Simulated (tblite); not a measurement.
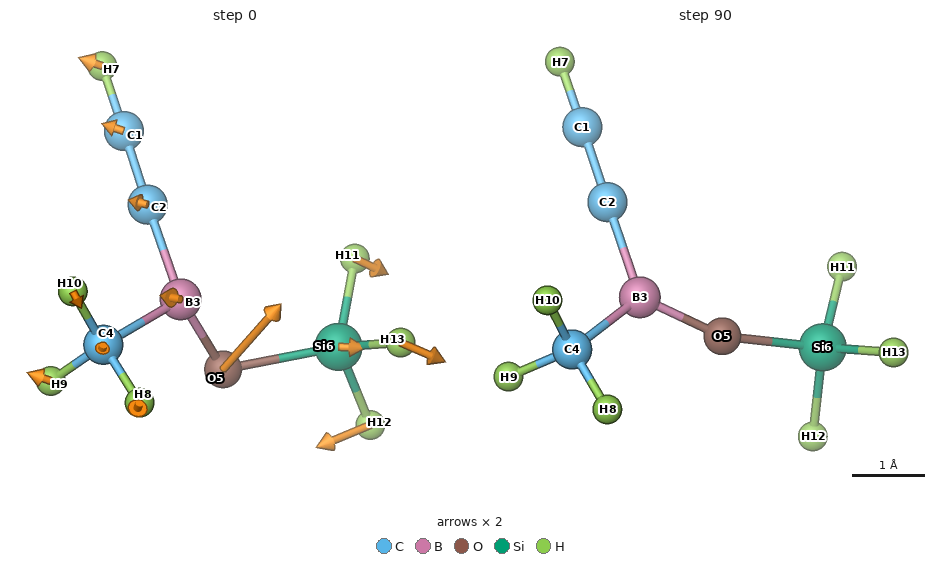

The structure of C₃H₇BOSi before (left) and after (right) a relaxation, at one scale. The orange arrows give the displacements, 2 times their true length.

A ball-and-stick model, seen at a tilt.

The calculation used GFN2-xTB geometry optimisation, gas phase in tblite 0.8.0. 

> Summarise the run.

The energy falls by 25.6 kcal/mol in 90 geometry steps. O5 moves most after the best rigid fit: 0.75 Å. By element the largest moves are O 0.75 Å, H 0.45 Å, B 0.20 Å, Si 0.20 Å, C 0.17 Å. Near-neighbour distances that change, for instance: B3–O5 1.465 → 1.326 Å, O5–Si6 1.686 → 1.608 Å, C4–H8 1.115 → 1.087 Å, C2–B3 1.555 → 1.530 Å. Among the angles between lasting bonds that change: B3–O5–Si6 113.6° → 158.1°, O5–Si6–H13 113.0° → 104.2°, H9–C4–H10 114.6° → 106.5°. Among other motions, groups turn about O5–Si6 by about 65°.

Cost: the GFN2-xTB geometry optimisation behind this (13 atoms in its input) took 0.46 s of wall time on one thread of Arm Neoverse V1, with a peak memory of 0.18 GiB. The host was shared with other jobs.
